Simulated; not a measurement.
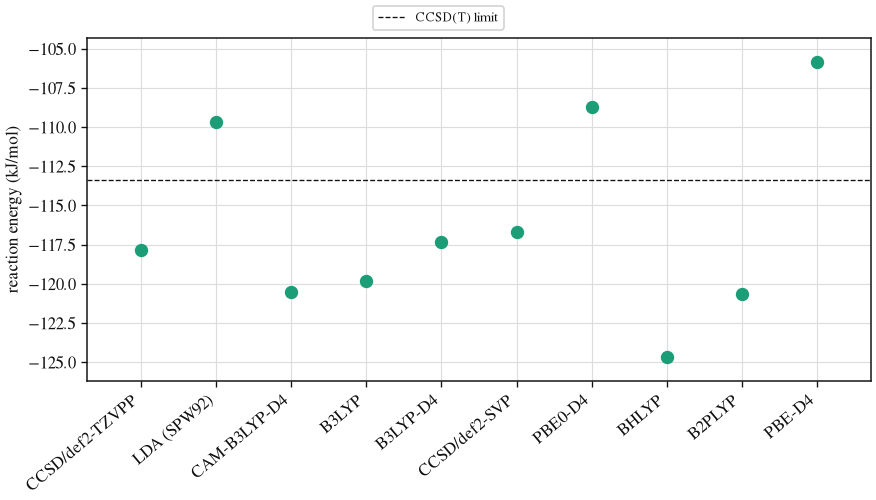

Electronic reaction energy of CH₄F₂Si (C[SiH](F)F) + H₂O (O) → SiH₂OF₂ (O[SiH](F)F) + CH₄ (C) (SMILES in brackets) at several levels (functionals in def2-TZVPP unless a basis is named), isolated molecules at PBE0-D4 triple-zeta geometries, minima by their frequencies, no zero-point or thermal terms. The line is frozen-core CCSD(T) at the basis limit (MP2 extrapolated from triple and quadruple zeta, plus CCSD(T) less MP2 in a smaller set). B2PLYP holds a correlation term that converges slowly with the basis, so part of the distance to the limit is basis error. No dispersion term is added to B3LYP, BHLYP and B2PLYP. The distance of CCSD/def2-TZVPP and CCSD/def2-SVP to the limit includes basis error.

Q: What range do the values span, the line included?

A: From −124.7 kJ/mol (BHLYP) to −105.8 kJ/mol (PBE-D4).

Q: Give the values.

A:
```tsv
level	kJ/mol	less CCSD(T) limit
CCSD/def2-TZVPP	−117.9	−4.5
LDA (SPW92)	−109.7	3.7
CAM-B3LYP-D4	−120.6	−7.2
B3LYP	−119.8	−6.4
B3LYP-D4	−117.3	−3.9
CCSD/def2-SVP	−116.7	−3.3
PBE0-D4	−108.7	4.6
BHLYP	−124.7	−11.3
B2PLYP	−120.7	−7.3
PBE-D4	−105.8	7.5
CCSD(T) limit	−113.4	0.0
```
